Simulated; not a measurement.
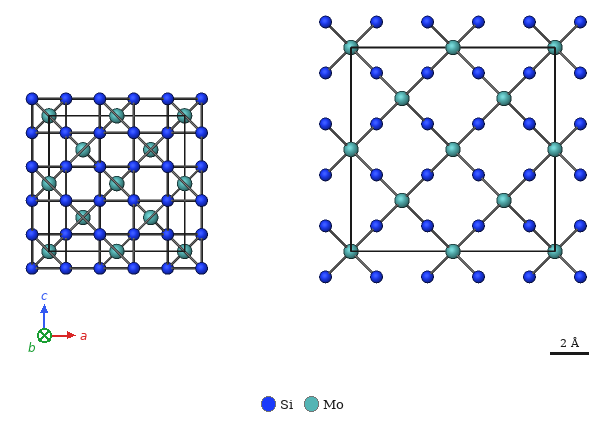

Two geometries of a crystal of Si$_{2}$Mo (built on the beta-cristobalite type) (coarse preliminary run), drawn at one scale. One is the start of a relaxation, the other its converged end. A ball-and-stick model of the conventional cell (4 times the calculation's cell), seen along the b axis. Lengths and directions refer to the drawn axes.

All numbers below come from DFT r2SCAN, scalar-relativistic, plane waves, PAW. Settings: plane-wave cutoff 500 eV; k-point mesh 4 × 4 × 4; occupations gaussian; smearing width 0.1 eV; no spin polarisation; cell and atoms relaxed; force threshold 0.04 eV/Å; at most 70 steps.

### Which of the two is the end point?

The right one is the relaxed one. Case: beta-cristobalite type (Fd-3m, No. 227). After 11 accepted moves (13 points after the start) the energy has fallen by 76.128 eV per cell of the calculation. All forces vanish by symmetry, so only the cell relaxes. Pressure: 298.06 GPa at the start and −0.35 GPa at the end. At 2 points the geometry stayed and the basis and grid were re-selected for the new cell (energy shift of 1.733 eV per cell of the calculation at most each time). The atoms keep their places relative to the cell (all moves are under 0.005 Å). Cell: a = b = c 7.187 → 10.810 Å (+50.4 %). Volume +240.3 %. Among the contacts that change: Si–Si 2.541 → 3.822 Å, Mo–Si 1.556 → 2.340 Å. The space group stays Fd-3m (No. 227).

The r2SCAN cell relaxation behind this (6 atoms in its input) took 2.1 min (wall time) on one thread of Arm Neoverse V1, with a peak memory of 1.5 GiB. Launch command: `dft run input.yaml --threads 1 --pin off --max-ram 3072MiB --backend cpu --events-out ev --progress --plain --runs-dir out`. The host was shared, and the program was a development build.
